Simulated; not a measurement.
# B on Fe(100): change of the work function, part 5 of 7

Aim: the work function of Fe(100) at several coverages of B (hollow site), and the dipole that each adsorbate carries.

Plane-wave DFT, PBEsol, built-in PAW (the session's first sound run).

So far, work function, upper face (eV): step 2 (the clean slab) 3.99; step 3 (21 atoms, coverage 0.25 ML, cell 2x2) 4.64; step 4 (22 atoms, coverage 0.5 ML, cell 2x2) 5.35; step 5 (6 atoms, coverage 1 ML, cell 1x1) 5.17.

## Step 7: The 0.25 ML cell at another level of theory, cutoff 420 eV, functional RPBE

This step: plane-wave DFT, RPBE, built-in PAW.

System of this step: Fe20B (B/Fe(100)). The cell holds 21 atoms: 20 Fe and 1 B. Cell: a = 5.740 Å, b = 5.740 Å, c = 24.207 Å, α = 90.0°, β = 90.0°, γ = 90.0°. Vacuum lies along c.

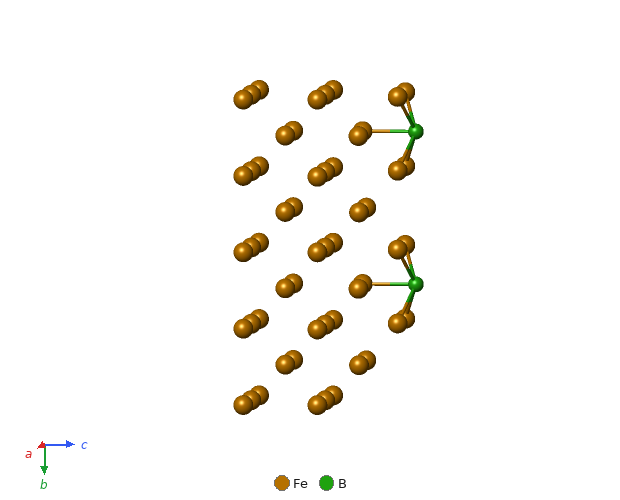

The cell of this step (iron orange, boron green). 1×2×1 cells are drawn. Some periodic images of atoms are drawn too.

The geometry is kept and the functional is RPBE.

input.yaml reads:

```yaml
crystal:
  lattice:
    - [5.74, 0.0, 0.0]
    - [0.0, 5.74, 0.0]
    - [0.0, 0.0, 24.2068879758]
  atoms:
    - { symbol: Fe, position: [0.0, 0.0, 0.3717950035], spin: 2.5 }
    - { symbol: Fe, position: [0.25, 0.25, 0.4310756513], spin: 2.5 }
    - { symbol: Fe, position: [-0.0025548159, -0.0025548159, 0.4871113996], spin: 2.5 }
    - { symbol: Fe, position: [0.25, 0.25, 0.5392184548], spin: 2.5 }
    - { symbol: Fe, position: [0.0081627516, 0.0081627516, 0.5997835008], spin: 2.5 }
    - { symbol: Fe, position: [0.0, 0.5, 0.3717950035], spin: 2.5 }
    - { symbol: Fe, position: [0.25, 0.75, 0.4310756513], spin: 2.5 }
    - { symbol: Fe, position: [-0.0025548159, 0.5025548159, 0.4871113996], spin: 2.5 }
    - { symbol: Fe, position: [0.25, 0.75, 0.5449657412], spin: 2.5 }
    - { symbol: Fe, position: [0.0081627516, 0.4918372484, 0.5997835008], spin: 2.5 }
    - { symbol: Fe, position: [0.5, 0.0, 0.3717950035], spin: 2.5 }
    - { symbol: Fe, position: [0.75, 0.25, 0.4310756513], spin: 2.5 }
    - { symbol: Fe, position: [0.5025548159, -0.0025548159, 0.4871113996], spin: 2.5 }
    - { symbol: Fe, position: [0.75, 0.25, 0.5449657412], spin: 2.5 }
    - { symbol: Fe, position: [0.4918372484, 0.0081627516, 0.5997835008], spin: 2.5 }
    - { symbol: Fe, position: [0.5, 0.5, 0.3717950035], spin: 2.5 }
    - { symbol: Fe, position: [0.75, 0.75, 0.4310756513], spin: 2.5 }
    - { symbol: Fe, position: [0.5025548159, 0.5025548159, 0.4871113996], spin: 2.5 }
    - { symbol: Fe, position: [0.75, 0.75, 0.5458758271], spin: 2.5 }
    - { symbol: Fe, position: [0.4918372484, 0.4918372484, 0.5997835008], spin: 2.5 }
    - { symbol: B, position: [0.25, 0.25, 0.6221895785] }
magnetization:
  spin_polarized: true
kpoints:
  mp_grid: { grid: [5, 5, 1] }
hamiltonian:
  xc: rpbe
scf:
  occupations: { method: fermi_dirac, width: 0.1 }
  convergence: { dr2_threshold: 1.0e-08 }
efield:
  axis: 3
  dipole_correction: true
  ramp_position: 0.97
  ramp_width: 0.06
output:
  write_potential: true
  write_density: true
  volumetric_format: npy
```

Started as:

```console
> dft run input.yaml --threads 4 --pin off --max-ram 12288MiB --backend cpu --events-out ev --progress --plain --runs-dir out
```

Numbers of over 12 decimals in the logs are rounded to 6 here.

What it wrote:

```text
[...]
Crystal: 21 atoms, lattice volume = 797.559 Å³
Basis set: ecut = 420 eV, 15677 PW (Γ)
Bands: 224, of which v1, the nominal top of the filled ones, is band 162 counted from 1 (161 counted from 0)
Symmetry: 8 space group operations
k-points: 6 of 25
[...]
Starting moments: Σ|m| = 50 μB on 20 of 21 sites
[...]
SCF iter   1: F=—  HF=-89854.161161 eV  |F-HF|=—  |Δ(HF+E_count)|=         —  Δρ=5.59e-2 (↑3.28e-2 ↓5.59e-2)  dr2=6.30e1  dr2_m=1.05e1  M=50.394 μB ∫|m|=51.336 μB  β_m=1.00  ethr=3.10e-3  p=-0.000 e·Å  D=-4.02e-7 V/Å  ΔV_dip=0.00 eV  dr2_dipole=4.57e0  V_vac-E_F(+/−)=7.38/7.38 eV  ⟨swp⟩=10.0  Hψ=14526  notcnv=0  defer=142
[...]
SCF iter  15: F=-89853.928813 eV  HF=-89853.928813 eV  |F-HF|=5.02e-9  |Δ(HF+E_count)|=   1.45e-8  Δρ=7.38e-7 (↑6.73e-7 ↓7.38e-7)  dr2=8.34e-9  dr2_m=1.46e-9  M=50.208 μB ∫|m|=53.358 μB  ethr=3.10e-12  p=-0.130 e·Å  D=-2.96e-2 V/Å  ΔV_dip=0.72 eV  dr2_dipole=8.83e-13  V_vac-E_F(+/−)=4.38/3.67 eV  ⟨swp⟩=15.9  Hψ=14253  notcnv=0
SCF 1 converged in 15 iterations: F = -89853.928813 eV  dr2 = 8.34e-9
[...]
SCF converged after 15 iterations
Magnetization: 50.2082 μB (186.6041 up, 136.3959 down)
Absolute magnetization: 53.3610 μB (∫|ρ↑−ρ↓|, with the PAW one-centre terms)
[...]
Per-site moments (μB) at R_I (Å): [(2.990197, 1.025266), (2.385238, 1.014030), (2.367272, 0.992923), (1.917403, 0.828495), (2.513629, 0.840131), (2.990197, 1.025266), (2.352971, 1.006943), (2.367272, 0.992923), (2.301575, 1.000573), (2.513629, 0.840131), (2.990197, 1.025266), (2.352971, 1.006943), (2.367272, 0.992923), (2.301575, 1.000573), (2.513629, 0.840131), (2.990197, 1.025266), (2.321113, 0.999805), (2.367272, 0.992923), (2.329646, 1.015305), (2.513629, 0.840131), (-0.240146, 0.828495)]
Free energy (F): -89853.928813 eV
[...]
Internal energy: -89853.200796 eV  (E = F + TS)
E sigma→0 (E₀):  -89853.564805 eV
Entropy (-TS):   -0.728017 eV (-34.667 meV/atom)
Fermi energy:    2.710274 eV
Dipole field:    D = -0.029594 V/Å  (p = -0.130438 e·Å, saw-weighted, corrected)
Work function:   Φ+ = 4.3834 eV   Φ− = 3.6670 eV
[...]
--- Band table (eV; the first three rows and the last of 12) ---
  k-point 0 ↑: bands = [... 158 lower, 1.4553, 1.4740, 1.4740, 1.4922, 1.5101, 1.5599, 1.5599, 1.5738, ... 58 higher]
  k-point 1 ↑: bands = [... 158 lower, 1.4232, 1.4390, 1.4580, 1.4680, 1.5009, 1.5297, 1.5315, 1.5779, ... 58 higher]
  k-point 2 ↑: bands = [... 158 lower, 1.3699, 1.3978, 1.4120, 1.4339, 1.4368, 1.4857, 1.4933, 1.5637, ... 58 higher]
  k-point 5 ↓: bands = [... 158 lower, 4.0693, 4.0986, 4.1043, 4.1257, 4.1762, 4.2426, 4.2658, 4.2804, ... 58 higher]
```

Run time: 2.8 min. Hardware: 4 threads of Arm Neoverse V2, shared host; peak memory 4.5 GiB; 11 min of CPU time.

Numbers from this step:

```
energy at zero smearing        : -89853.5648 eV
total moment                   : 50.21 μB
work function, upper face      : 4.383 eV
work function, lower face      : 3.667 eV
dipole along the normal        : -0.1304 e·Å
step between the vacuum levels : 0.7164 eV
```

Site moment by atom:

```csv
atom,site moment (μB)
Fe1,2.99
Fe2,2.39
Fe3,2.37
Fe4,1.92
Fe5,2.51
Fe6,2.99
Fe7,2.35
Fe8,2.37
Fe9,2.30
Fe10,2.51
Fe11,2.99
Fe12,2.35
Fe13,2.37
Fe14,2.30
Fe15,2.51
Fe16,2.99
Fe17,2.32
Fe18,2.37
Fe19,2.33
Fe20,2.51
B21,-0.24
```

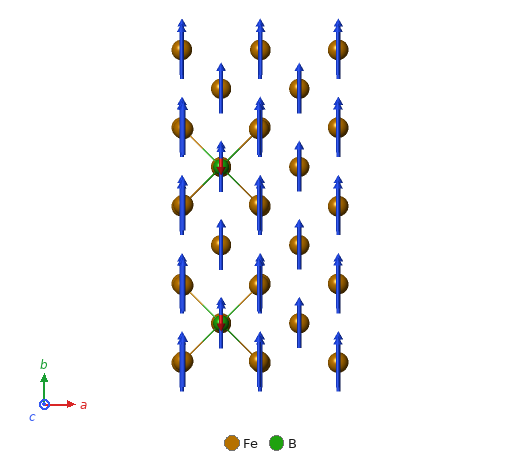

Site moment as arrows, the longest 2.99 μB. Up and down stand for the sign. Arrows give size and sign along the axis of quantisation, drawn up and down the page. Each arrow also spans its atom, so small moments look longer than they are. The two directions have two colours. 1×2×1 cells are drawn. Some periodic images of atoms are drawn too.

The work function comes to 4.38 eV, -0.26 eV from the first level.

## Step 8: The 0.25 ML cell at another level of theory, cutoff 500 eV, functional r2SCAN

This step: plane-wave DFT, r2SCAN, built-in PAW.

The geometry is kept and the functional is r2SCAN; other changes against the main runs: cutoff 420 → 500.

Changes to input.yaml since step 7:

```diff
@@ -32,3 +32,3 @@
 hamiltonian:
-  xc: rpbe
+  xc: r2scan
 scf:
```

What it wrote:

```text
[...]
Crystal: 21 atoms, lattice volume = 797.559 Å³
Basis set: ecut = 500 eV, 20293 PW (Γ), exchange–correlation on 180×180×720 points (64 copies of the dense FFT grid, shifted against one another)
Bands: 224, of which v1, the nominal top of the filled ones, is band 162 counted from 1 (161 counted from 0)
Symmetry: 8 space group operations
k-points: 6 of 25
[...]
Starting moments: Σ|m| = 50 μB on 20 of 21 sites
[...]
SCF iter   1: F=—  HF=-89856.743813 eV  |F-HF|=—  |Δ(HF+E_count)|=         —  Δρ=5.56e-2 (↑2.07e-2 ↓5.56e-2)  dr2=5.49e1  dr2_τ=2.78e-1  dr2_m=8.47e0  M=52.697 μB ∫|m|=53.981 μB  β_m=1.00  ethr=3.10e-3  p=-0.000 e·Å  D=-1.23e-9 V/Å  ΔV_dip=0.00 eV  dr2_dipole=3.08e0  V_vac-E_F(+/−)=7.70/7.70 eV  ⟨swp⟩=9.9  Hψ=14725  notcnv=0  defer=150
[...]
SCF iter  22: F=-89864.732707 eV  HF=-89864.732707 eV  |F-HF|=2.18e-10  |Δ(HF+E_count)|=   6.81e-9  Δρ=1.30e-7 (↑6.15e-8 ↓1.30e-7)  dr2=4.33e-10  dr2_τ=1.78e-12  dr2_m=2.35e-11  M=55.271 μB ∫|m|=61.372 μB  ethr=1.00e-12  p=-0.138 e·Å  D=-3.12e-2 V/Å  ΔV_dip=0.76 eV  dr2_dipole=7.48e-11  V_vac-E_F(+/−)=4.51/3.76 eV  ⟨swp⟩=5.2  Hψ=9012  notcnv=0
SCF 1 converged in 22 iterations: F = -89864.732707 eV  dr2 = 4.33e-10
[...]
this state was not tested for a lower state beside it, because the mixer in use, unlike msr1, does not test its closes by its own steps (another_mixer; see scf.mixing.algorithm and scf.lower_state_search)
SCF converged after 22 iterations
an eigenvalue changed by more than its tolerance at an iteration that met the thresholds in force, so the SCF went on 1 time: the last check found none over its tolerance
Magnetization: 55.2711 μB (189.1356 up, 133.8644 down)
Absolute magnetization: 61.3843 μB (∫|ρ↑−ρ↓|, with the PAW one-centre terms)
[...]
Per-site moments (μB) at R_I (Å): [(3.226852, 1.025266), (2.752954, 1.014030), (2.733406, 0.992923), (2.363568, 0.828495), (2.825710, 0.840131), (3.226852, 1.025266), (2.733473, 1.006943), (2.733406, 0.992923), (2.694937, 1.000573), (2.825710, 0.840131), (3.226852, 1.025266), (2.733473, 1.006943), (2.733406, 0.992923), (2.694937, 1.000573), (2.825710, 0.840131), (3.226852, 1.025266), (2.702684, 0.999805), (2.733406, 0.992923), (2.703457, 1.015305), (2.825710, 0.840131), (-0.318151, 0.828495)]
Free energy (F): -89864.732707 eV
[...]
Internal energy: -89864.281771 eV  (E = F + TS)
E sigma→0 (E₀):  -89864.507239 eV
Entropy (-TS):   -0.450936 eV (-21.473 meV/atom)
Fermi energy:    2.619254 eV
Dipole field:    D = -0.031216 V/Å  (p = -0.137589 e·Å, saw-weighted, corrected)
Work function:   Φ+ = 4.5146 eV   Φ− = 3.7590 eV
[...]
--- Band table (eV; the first three rows and the last of 12) ---
  k-point 0 ↑: bands = [... 158 lower, 0.6260, 0.6282, 0.6282, 0.6658, 0.6739, 0.7258, 0.7898, 0.7933, ... 58 higher]
  k-point 1 ↑: bands = [... 158 lower, 0.5654, 0.5964, 0.6057, 0.6293, 0.6437, 0.6665, 0.6796, 0.7326, ... 58 higher]
  k-point 2 ↑: bands = [... 158 lower, 0.4878, 0.5805, 0.5915, 0.5991, 0.6378, 0.6753, 0.6919, 0.7217, ... 58 higher]
  k-point 5 ↓: bands = [... 158 lower, 4.4659, 4.5575, 4.5923, 4.6633, 4.6815, 4.7049, 4.7449, 4.8034, ... 58 higher]
```

Run time: 7.8 min. Hardware: 4 threads; peak memory 6.7 GiB; 29 min of CPU time.

Numbers from this step:

| Property | Result |
| --- | --- |
| energy at zero smearing | -89864.5072 eV |
| total moment | 55.27 μB |
| work function, upper face | 4.515 eV |
| work function, lower face | 3.759 eV |
| dipole along the normal | -0.1376 e·Å |
| step between the vacuum levels | 0.7556 eV |

Site moment by atom:

```csv
atom,site moment (μB)
Fe1,3.23
Fe2,2.75
Fe3,2.73
Fe4,2.36
Fe5,2.83
Fe6,3.23
Fe7,2.73
Fe8,2.73
Fe9,2.69
Fe10,2.83
Fe11,3.23
Fe12,2.73
Fe13,2.73
Fe14,2.69
Fe15,2.83
Fe16,3.23
Fe17,2.70
Fe18,2.73
Fe19,2.70
Fe20,2.83
B21,-0.32
```

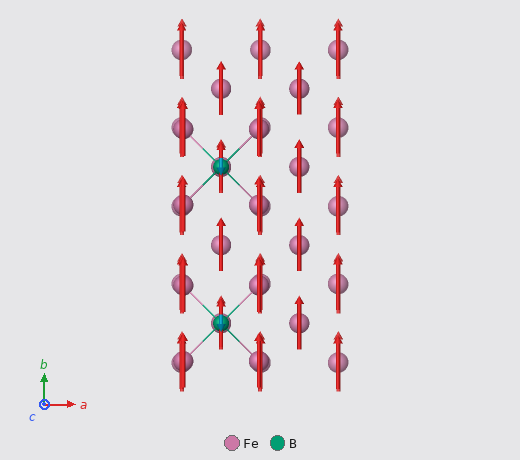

Site moment as arrows, the longest 3.23 μB. Up and down stand for the sign. Arrows give size and sign along the axis of quantisation, drawn up and down the page. Each arrow also spans its atom, so small moments look longer than they are. The two directions have two colours. 1×2×1 cells are drawn. Some periodic images of atoms are drawn too.

The work function comes to 4.51 eV, -0.13 eV from the first level.

## Step 9: The 0.25 ML cell at another level of theory, cutoff 420 eV, functional LDA

This step: plane-wave DFT, LDA, built-in PAW.

The geometry is kept and the functional is LDA.

Changes to input.yaml since step 8:

```diff
@@ -32,3 +32,3 @@
 hamiltonian:
-  xc: r2scan
+  xc: lda
 scf:
```

What it wrote:

```text
[...]
Crystal: 21 atoms, lattice volume = 797.559 Å³
Basis set: ecut = 420 eV, 15677 PW (Γ)
Bands: 224, of which v1, the nominal top of the filled ones, is band 162 counted from 1 (161 counted from 0)
Symmetry: 8 space group operations
k-points: 6 of 25
[...]
k-point 1 ↑: bands = [... 158 lower, 1.0489, 1.0580, 1.0782, 1.0929, 1.1157, 1.1398, 1.1689, 1.2034, ... 58 higher]
  k-point 2 ↑: bands = [... 158 lower, 0.9940, 1.0139, 1.0221, 1.0409, 1.0423, 1.0898, 1.1180, 1.1952, ... 58 higher]
  k-point 5 ↓: bands = [... 158 lower, 3.2776, 3.3162, 3.3215, 3.3882, 3.4284, 3.4446, 3.4578, 3.4731, ... 58 higher]
[key lines of the parts left out:]
SCF converged after 17 iterations
Magnetization: 48.1391 μB (185.5696 up, 137.4304 down)
Free energy (F): -88534.848973 eV
Fermi energy:    2.161666 eV
Dipole field:    D = -0.028687 V/Å  (p = -0.126442 e·Å, saw-weighted, corrected)
Work function:   Φ+ = 4.9160 eV   Φ− = 4.2216 eV
```

Wall time 3.7 min (4 threads); peak memory 4.4 GiB.

The work function comes to 4.92 eV, +0.27 eV from the first level.

## Step 10: Side by side

Times are for 4 threads of Arm Neoverse V2, shared host. The series side by side:

```csv
no.,functional,"work function, upper face (eV)",dipole along the normal (e·Å),time,memory (GiB)
1,rpbe,4.383,-0.1304,2.8 min,4.5
2,r2scan,4.515,-0.1376,7.8 min,6.7
3,lda,4.916,-0.1264,3.7 min,4.4
```

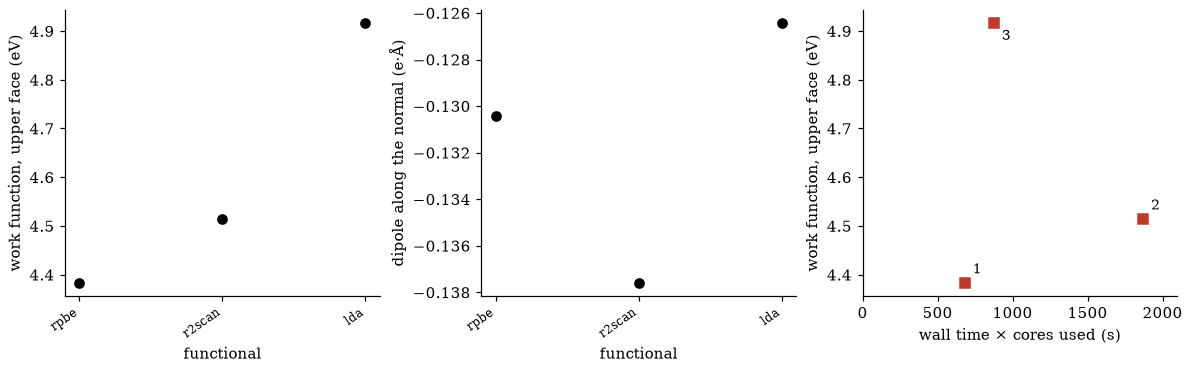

The series as plots; the last panel sets the first result against cost, with the runs numbered as in the table.

(Continued in part 6 of 7.)

[Logs are printed without paths, hosts, clocks, repeated set-up lines and the standing remarks that a program may print on its own settings, such as how far it seeks lower states.]

[Hosts, paths, dates, database ids (printed as entryN), source tags and the programs' standing remarks are cut or masked in the printed files.]

[Maps of the electrostatic potential energy from the program leave out the sawtooth potential of an applied field or a dipole correction, so their vacuum need not be flat; planar profiles and work functions include it.]
